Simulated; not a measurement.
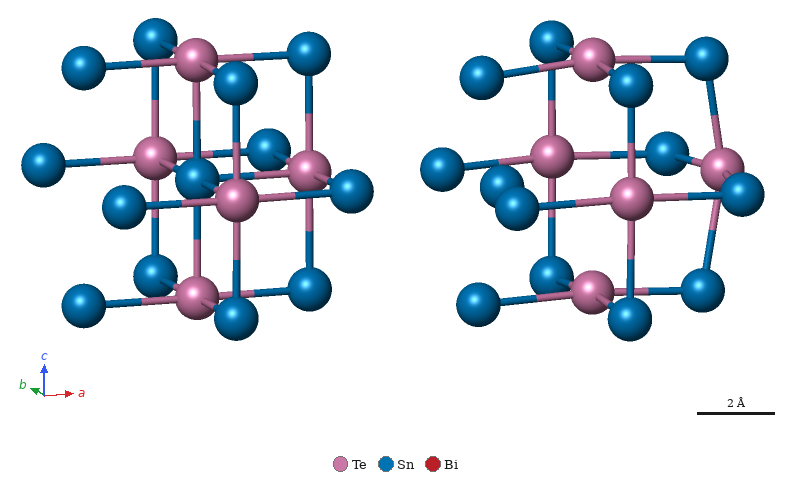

Two geometries of a defect cell of composition Te₃₁Sn₃₁Bi (cell charge −1), drawn at one scale. One is the start of a relaxation, the other its converged end. Style: ball-and-stick. Shown: the atoms within 5.0 Å of the atom that moves most (axes of the cell of the calculation (origin shifted)), slightly off an axis.

Theory: DFT, PBEsol, PAW, plane waves. Settings: plane-wave cutoff 420 eV; k-point mesh 1 × 1 × 1; mesh shifted by (0.25, 0.25, 0.25); collinear spin; atoms relaxed in a fixed cell; force threshold 0.03 eV/Å; at most 80 steps.

### Which one is relaxed?

The right one is the relaxed one. After 20 geometry steps the energy has fallen by 1.818 eV per cell of the calculation. Largest force component: 0.4 eV/Å at the start, 0.017 eV/Å at the end. The largest move is that of a Sn atom, 2.52 Å along −a. Largest moves by element: Sn 2.52 Å, Te 0.52 Å, Bi 0.04 Å. The cell stays as it was. Among the contacts that change: Sn–Te 3.095 → 6.127 Å, Sn–Te 3.178 → 4.096 Å, Sn–Te 3.187 → 4.068 Å, Sn–Te 3.132 → 3.903 Å. Bonds break, among them: Sn–Te (3.10 → 6.13 Å). The program noted that the starting moments weren't kept.

Limits of the set-up: the cell is charged, on a uniform background, and energies carry no finite-size correction.

The PBEsol relaxation behind this (63 atoms in its input) took 33 s (wall time) on one NVIDIA GB200 GPU, with 8 threads of Arm Neoverse V2. Launch command: `dft run in.yaml --threads 8 --pin off --max-ram 118750MiB --runs-dir r --events-out ev --progress --plain --backend cuda --devices 0, --max-vram 170GiB`. The host was shared, and the program was a development build.
